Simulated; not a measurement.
# Ti34Cu2O72: single-point calculation (part 1 of 2)

The run: single-point calculation of Ti34Cu2O72 (defect cell, 108 atoms in the cell). Method and program: DFT, HSE06, PAW, plane waves (unnamed code).

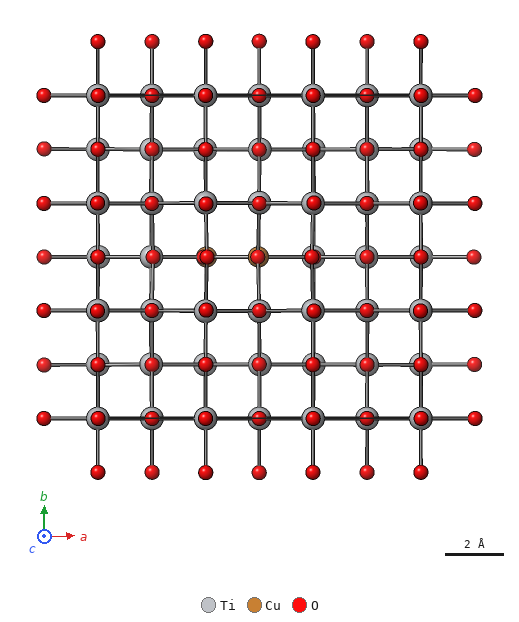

The structure (ball-and-stick view of the cell of the calculation, along the c axis; bonded neighbours outside the cell are drawn too). An atom can appear more than once, as a periodic image. Near neighbours in the periodic cell (some may lie outside the picture): Ti has 6 O at 1.88 to 2.01 Å; Cu has 6 O at 1.87 to 2.01 Å; O has 3 Ti at 1.91 to 2.01 Å; O has 1 Cu at 1.87 to 2.01 Å and 2 Ti at 1.88 to 1.97 Å; O has 2 Cu at 1.88 to 2.01 Å and 1 Ti at 1.91 Å.

**Input**
```yaml
crystal:
  lattice:
    - [11.311282, 0.000005, -0.000027]
    - [0.000005, 11.311282, -0.000027]
    - [-0.000023, -0.000023, 9.548388]
  atoms:
    - { symbol: Ti, position: [0.999733, 0.999731, 0.000095] }
    - { symbol: Ti, position: [0.999645, 0.333880, 0.000163] }
    - { symbol: Ti, position: [0.999701, 0.665688, 0.000044] }
    - { symbol: Ti, position: [0.333292, 0.999714, 0.001694] }
    - { symbol: Ti, position: [0.333191, 0.331879, 0.002256] }
    - { symbol: Ti, position: [0.333211, 0.667615, 0.002248] }
    - { symbol: Ti, position: [0.666219, 0.999729, 0.999948] }
    - { symbol: Ti, position: [0.665919, 0.333984, 0.999546] }
    - { symbol: Ti, position: [0.665845, 0.665486, 0.999554] }
    - { symbol: Ti, position: [0.999649, 0.166902, 0.248968] }
    - { symbol: Ti, position: [0.001418, 0.500020, 0.251568] }
    - { symbol: Ti, position: [0.999729, 0.832992, 0.249093] }
    - { symbol: Ti, position: [0.331744, 0.166987, 0.254401] }
    - { symbol: Ti, position: [0.331859, 0.832434, 0.254449] }
    - { symbol: Ti, position: [0.668297, 0.167175, 0.248262] }
    - { symbol: Ti, position: [0.667384, 0.499743, 0.252770] }
    - { symbol: Ti, position: [0.668372, 0.832348, 0.248200] }
    - { symbol: Ti, position: [0.166875, 0.000052, 0.750120] }
    - { symbol: Ti, position: [0.167182, 0.334191, 0.750570] }
    - { symbol: Ti, position: [0.167174, 0.665790, 0.750519] }
    - { symbol: Ti, position: [0.499915, 0.000112, 0.748113] }
    - { symbol: Ti, position: [0.499910, 0.332147, 0.747804] }
    - { symbol: Ti, position: [0.499846, 0.667893, 0.747700] }
    - { symbol: Ti, position: [0.833380, 0.999992, 0.749922] }
    - { symbol: Ti, position: [0.833409, 0.334069, 0.749764] }
    - { symbol: Ti, position: [0.833255, 0.665942, 0.749908] }
    - { symbol: Ti, position: [0.164823, 0.167392, 0.501709] }
    - { symbol: Ti, position: [0.165590, 0.500011, 0.497274] }
    - { symbol: Ti, position: [0.164851, 0.832602, 0.501700] }
    - { symbol: Ti, position: [0.501371, 0.167427, 0.495467] }
    - { symbol: Ti, position: [0.501376, 0.832692, 0.495548] }
    - { symbol: Ti, position: [0.833511, 0.166712, 0.500964] }
    - { symbol: Ti, position: [0.831567, 0.499838, 0.498505] }
    - { symbol: Ti, position: [0.833459, 0.832855, 0.500957] }
    - { symbol: Cu, position: [0.336076, 0.499798, 0.244740] }
    - { symbol: Cu, position: [0.496848, 0.499924, 0.505277] }
    - { symbol: O, position: [0.000559, 0.999892, 0.206757] }
    - { symbol: O, position: [0.998511, 0.332684, 0.207435] }
    - { symbol: O, position: [0.998878, 0.667052, 0.207589] }
    - { symbol: O, position: [0.333194, 0.999880, 0.210673] }
    - { symbol: O, position: [0.335074, 0.335317, 0.208537] }
    - { symbol: O, position: [0.334497, 0.664378, 0.208921] }
    - { symbol: O, position: [0.666344, 0.999831, 0.206298] }
    - { symbol: O, position: [0.668553, 0.332425, 0.206266] }
    - { symbol: O, position: [0.668727, 0.667265, 0.206143] }
    - { symbol: O, position: [0.999669, 0.165214, 0.457597] }
    - { symbol: O, position: [0.999391, 0.499977, 0.457202] }
    - { symbol: O, position: [0.999699, 0.834380, 0.457668] }
    - { symbol: O, position: [0.332566, 0.166602, 0.457561] }
    - { symbol: O, position: [0.327539, 0.499284, 0.441825] }
    - { symbol: O, position: [0.332657, 0.833099, 0.457563] }
    - { symbol: O, position: [0.667198, 0.167040, 0.457196] }
    - { symbol: O, position: [0.669199, 0.499805, 0.455864] }
    - { symbol: O, position: [0.667205, 0.832623, 0.457200] }
    - { symbol: O, position: [0.999854, 0.166518, 0.041790] }
    - { symbol: O, position: [0.999863, 0.499890, 0.042576] }
    - { symbol: O, position: [0.999832, 0.833159, 0.041830] }
    - { symbol: O, position: [0.333770, 0.167440, 0.045701] }
    - { symbol: O, position: [0.337852, 0.499854, 0.048804] }
    - { symbol: O, position: [0.333721, 0.832256, 0.045723] }
    - { symbol: O, position: [0.665402, 0.166453, 0.041163] }
    - { symbol: O, position: [0.662117, 0.499769, 0.042536] }
    - { symbol: O, position: [0.665496, 0.833181, 0.041103] }
    - { symbol: O, position: [0.000284, 0.999903, 0.792596] }
    - { symbol: O, position: [0.000282, 0.334061, 0.792807] }
    - { symbol: O, position: [0.000331, 0.665839, 0.792896] }
    - { symbol: O, position: [0.333981, 0.000141, 0.793608] }
    - { symbol: O, position: [0.333181, 0.333822, 0.794047] }
    - { symbol: O, position: [0.333187, 0.666166, 0.794282] }
    - { symbol: O, position: [0.665523, 0.000002, 0.791180] }
    - { symbol: O, position: [0.666201, 0.334151, 0.790956] }
    - { symbol: O, position: [0.666169, 0.665519, 0.791032] }
    - { symbol: O, position: [0.165942, 0.167207, 0.292771] }
    - { symbol: O, position: [0.163792, 0.499459, 0.294286] }
    - { symbol: O, position: [0.165944, 0.832879, 0.292792] }
    - { symbol: O, position: [0.500491, 0.166576, 0.292415] }
    - { symbol: O, position: [0.505353, 0.500545, 0.308097] }
    - { symbol: O, position: [0.500538, 0.833089, 0.292393] }
    - { symbol: O, position: [0.833444, 0.165302, 0.292338] }
    - { symbol: O, position: [0.833602, 0.499828, 0.292737] }
    - { symbol: O, position: [0.833499, 0.834538, 0.292327] }
    - { symbol: O, position: [0.167576, 0.999814, 0.958756] }
    - { symbol: O, position: [0.166843, 0.334094, 0.959009] }
    - { symbol: O, position: [0.166892, 0.665622, 0.959040] }
    - { symbol: O, position: [0.499214, 0.999710, 0.956351] }
    - { symbol: O, position: [0.499884, 0.333707, 0.955687] }
    - { symbol: O, position: [0.499859, 0.665803, 0.955908] }
    - { symbol: O, position: [0.832827, 0.999872, 0.957321] }
    - { symbol: O, position: [0.832741, 0.334010, 0.957164] }
    - { symbol: O, position: [0.832729, 0.665570, 0.957182] }
    - { symbol: O, position: [0.166735, 0.999901, 0.543651] }
    - { symbol: O, position: [0.164105, 0.332467, 0.543935] }
    - { symbol: O, position: [0.164359, 0.667322, 0.543821] }
    - { symbol: O, position: [0.499825, 0.999911, 0.539312] }
    - { symbol: O, position: [0.498087, 0.335461, 0.541038] }
    - { symbol: O, position: [0.498060, 0.664398, 0.541288] }
    - { symbol: O, position: [0.832849, 0.999880, 0.543163] }
    - { symbol: O, position: [0.834670, 0.332707, 0.542476] }
    - { symbol: O, position: [0.834688, 0.667058, 0.542527] }
    - { symbol: O, position: [0.167682, 0.166528, 0.708888] }
    - { symbol: O, position: [0.170924, 0.499961, 0.707652] }
    - { symbol: O, position: [0.167798, 0.833360, 0.708839] }
    - { symbol: O, position: [0.499368, 0.167600, 0.704161] }
    - { symbol: O, position: [0.494754, 0.499924, 0.701092] }
    - { symbol: O, position: [0.499243, 0.832270, 0.704229] }
    - { symbol: O, position: [0.833302, 0.166584, 0.708153] }
    - { symbol: O, position: [0.833347, 0.499916, 0.707431] }
    - { symbol: O, position: [0.833203, 0.833212, 0.708175] }
  symmetry: { detect: false }
kpoints:
  mp_grid: { grid: [1, 1, 1], shift: [0.25, 0.25, 0.25] }
hamiltonian:
  xc: hse06
scf:
  occupations: { method: fermi_dirac, width: 0.01 }
output:
  forces: true
  eigenvalues: true
  populations: true
  eigenstates: { kpoints: [[0.25, 0.25, 0.25]], e_range: [-6.0, 6.0], localisation: true }
```

Machine: 1 × NVIDIA H100 80GB HBM3, 4 threads of AMD EPYC, 65 GiB of memory available, shared host.

Command:
```bash
dft run in.yaml --threads 4 --pin off --max-ram 61750MiB --runs-dir r --events-out ev --progress --plain --backend cuda --devices 0, --max-vram 37GiB
```

**Log**
```
Pseudopotentials: kind: paw
Functional definition: HSE06
  parameter a = 0.25
  parameter omega = 0.11/bohr
  exchange = pbe_x - a*pbe_x_sr(omega) + a*exact_x_sr(omega)
  correlation = pbe_c
Crystal: 108 atoms, lattice volume = 1221.669 Å³
Basis set: ecut = 420 eV, 23803 PW (Γ), exchange–correlation on 160×160×128 points (8 copies of the dense FFT grid, shifted against one another)
Bands: 547, of which v1, the nominal top of the filled ones, is band 439 counted from 1 (438 counted from 0)
Symmetry: 1 space group operations
k-points: 1
Non-local potential: Ti, projectors of the file, l = 0: 3, l = 1: 2, l = 2: 3, l = 3: 1
Non-local potential: Cu, projectors of the file, l = 0: 3, l = 1: 2, l = 2: 3, l = 3: 1
Non-local potential: O, projectors of the file, l = 0: 2, l = 1: 2, l = 2: 1
PAW form: soft (Blöchl's): semilocal exchange-correlation on the pseudo side does not see the compensation charge
PAW frozen core: Ti, regenerated for the run's functional, and the local potential with it (the file was generated under x = pbe(κ = 0.804, μ = 0.2195149727645171), c = pbe(β = 0.06672455060314922))
PAW frozen core: Cu, regenerated for the run's functional, and the local potential with it (the file was generated under x = pbe(κ = 0.804, μ = 0.2195149727645171), c = pbe(β = 0.06672455060314922))
PAW frozen core: O, regenerated for the run's functional, and the local potential with it (the file was generated under x = pbe(κ = 0.804, μ = 0.2195149727645171), c = pbe(β = 0.06672455060314922))
PAW one-centre angular grid: Ti, 590 points (default); XC on 64 Gauss nodes
PAW one-centre angular grid: Cu, 590 points (default); XC on 64 Gauss nodes
PAW one-centre angular grid: O, 110 points (default); XC on 96 Gauss nodes
Initial density: superposition of atomic densities (neutral atoms: chi_scale 0, normalization atom), corrected by the library's trained network
Initial wavefunctions: pseudopotential atomic-orbital guess
Functional: x = pbe(κ = 0.804, μ = 0.2195149727645171), c = pbe(β = 0.06672455060314922), warm-up for x = pbe(κ = 0.804, μ = 0.2195149727645171) + 0.25 (exact − pbe) at short range (hse, ω = 0.20786987370883472 Å⁻¹), c = pbe(β = 0.06672455060314922); HSE06 as pw.x's `hse` composes it (authors' and Libxc's form: `xc: wpbeh`)
SCF iter   1: F=—  HF=-139226.417448 eV  |F-HF|=—  |Δ(HF+E_count)|=         —  Δρ=1.74e-2  dr2=4.83e0  ethr=1.77e-3  ⟨swp⟩=5.0  Hψ=2258  notcnv=0
preconditioner: auto → none  [insulator: Δε(μ)=0.508 eV  Ē_g=9.586 eV  σ=0.010 eV  W_gap=1.00  n_scr=346 (ndim 8)  ℏωp=25.8 eV  f_vac=0.106  D(μ)=0.00/eV (n_scr^D=0)]
SCF iter   2: F=—  HF=-139237.056664 eV  |F-HF|=—  |Δ(HF+E_count)|=    1.06e1  Δρ=7.93e-2  dr2=1.61e2  ethr=5.51e-4  ⟨swp⟩=7.0  Hψ=1731  notcnv=0  defer=3  recentre
preconditioner: auto → Kerker (q_TF=auto, 2.582 Å⁻¹)  [metal: Δε(μ)=0.016 eV  Ē_g=9.793 eV  σ=0.010 eV  W_gap=0.38  n_scr=346 (ndim 8)  ℏωp=25.8 eV  f_vac=0.106  D(μ)=87.37/eV (n_scr^D=978)]
SCF iter   3: F=—  HF=-139226.019136 eV  |F-HF|=—  |Δ(HF+E_count)|=    1.10e1  Δρ=7.52e-3  dr2=1.24e0  ethr=5.51e-4  ⟨swp⟩=7.0  Hψ=1655  notcnv=0  defer=3
SCF iter   4: F=—  HF=-139225.907325 eV  |F-HF|=—  |Δ(HF+E_count)|=   1.12e-1  Δρ=4.94e-3  dr2=5.17e-1  ethr=1.41e-4  ⟨swp⟩=4.0  Hψ=1100  notcnv=0  defer=3
SCF iter   5: F=—  HF=-139225.840125 eV  |F-HF|=—  |Δ(HF+E_count)|=   6.72e-2  Δρ=2.34e-3  dr2=7.68e-2  ethr=5.89e-5  ⟨swp⟩=6.0  Hψ=1211  notcnv=0  defer=3
SCF iter   6: F=—  HF=-139225.856713 eV  |F-HF|=—  |Δ(HF+E_count)|=   1.66e-2  Δρ=6.32e-3  dr2=4.49e-1  ethr=8.74e-6  ⟨swp⟩=7.0  Hψ=1413  notcnv=0  defer=3  recentre
SCF iter   7: F=—  HF=-139225.831793 eV  |F-HF|=—  |Δ(HF+E_count)|=   2.49e-2  Δρ=1.03e-3  dr2=2.42e-2  ethr=8.74e-6  ⟨swp⟩=7.0  Hψ=1192  notcnv=0  defer=2
SCF iter   8: F=—  HF=-139225.829176 eV  |F-HF|=—  |Δ(HF+E_count)|=   2.62e-3  Δρ=3.84e-4  dr2=7.40e-3  ethr=2.76e-6  ⟨swp⟩=5.0  Hψ=1086  notcnv=0  defer=3
SCF iter   9: F=—  HF=-139225.828521 eV  |F-HF|=—  |Δ(HF+E_count)|=   6.55e-4  Δρ=2.48e-4  dr2=3.58e-3  ethr=8.43e-7  ⟨swp⟩=7.0  Hψ=1301  notcnv=0  defer=3
SCF iter  10: F=—  HF=-139225.827999 eV  |F-HF|=—  |Δ(HF+E_count)|=   5.22e-4  Δρ=1.70e-4  dr2=9.79e-4  ethr=4.08e-7  ⟨swp⟩=5.0  Hψ=1002  notcnv=0  defer=3
SCF iter  11: F=—  HF=-139225.827982 eV  |F-HF|=—  |Δ(HF+E_count)|=   1.71e-5  Δρ=1.48e-4  dr2=5.23e-4  ethr=1.12e-7  ⟨swp⟩=6.0  Hψ=1244  notcnv=0  defer=3
SCF iter  12: F=—  HF=-139225.827978 eV  |F-HF|=—  |Δ(HF+E_count)|=   4.53e-6  Δρ=1.20e-4  dr2=2.53e-4  ethr=5.96e-8  ⟨swp⟩=5.0  Hψ=1037  notcnv=0  defer=3
SCF iter  13: F=—  HF=-139225.827964 eV  |F-HF|=—  |Δ(HF+E_count)|=   1.34e-5  Δρ=1.07e-4  dr2=1.51e-4  ethr=2.88e-8  ⟨swp⟩=6.0  Hψ=1128  notcnv=0  defer=3
SCF iter  14: F=—  HF=-139225.827969 eV  |F-HF|=—  |Δ(HF+E_count)|=   4.59e-6  Δρ=1.59e-4  dr2=2.83e-4  ethr=1.72e-8  ⟨swp⟩=6.0  Hψ=1089  notcnv=0  defer=3
SCF iter  15: F=—  HF=-139225.827955 eV  |F-HF|=—  |Δ(HF+E_count)|=   1.41e-5  Δρ=5.86e-5  dr2=5.05e-5  ethr=1.72e-8  ⟨swp⟩=5.0  Hψ=1001  notcnv=0  defer=3
SCF iter  16: F=—  HF=-139225.827956 eV  |F-HF|=—  |Δ(HF+E_count)|=   7.54e-7  Δρ=5.09e-5  dr2=3.55e-5  ethr=5.75e-9  ⟨swp⟩=5.0  Hψ=1019  notcnv=0  defer=3
SCF iter  17: F=-139225.827948 eV  HF=-139225.827953 eV  |F-HF|=5.38e-6  |Δ(HF+E_count)|=   2.71e-6  Δρ=1.74e-5  dr2=6.10e-6  ethr=4.05e-9  ⟨swp⟩=5.0  Hψ=995  notcnv=0  defer=1
SCF 1 stopped early in 17 iterations: F = -139225.827948 eV  dr2 = 6.10e-6
  greatest PAW one-centre occupation: 1.000 electrons in one spin orbital (limit 2), on the Cu atom at site 34 (counted from 0), in its partial waves of l = 0
Initial density: handed on by an earlier stage of this run
Initial wavefunctions: those handed on with the density
Functional: x = pbe(κ = 0.804, μ = 0.2195149727645171) + 0.25 (exact − pbe) at short range (hse, ω = 0.20786987370883472 Å⁻¹), c = pbe(β = 0.06672455060314922); HSE06 as pw.x's `hse` composes it (authors' and Libxc's form: `xc: wpbeh`)
Exchange kernel: α = 0.2500, screened, ω = 0.2079 Å⁻¹, Wigner–Seitz truncation, v(0) = 932.1254 eV·Å³, q-mesh 1×1×1, nearest image of the exchange supercell L = 9.55 Å, pair-density grid 60×60×48, without the augmentation charges, whose exchange is taken in its separable form (sized by the pseudopotential files, 80×80×64 at the most), smooth part of the exchange summed in real space on grids 56×64
Frozen-core exchange: fock
```

Run time: the HSE06 single point behind this (108 atoms in its input) needed 2.7 min of wall time on one NVIDIA H100 GPU, with 4 threads of AMD EPYC 7R13. The machine was shared with other jobs. The unnamed code was a development build.
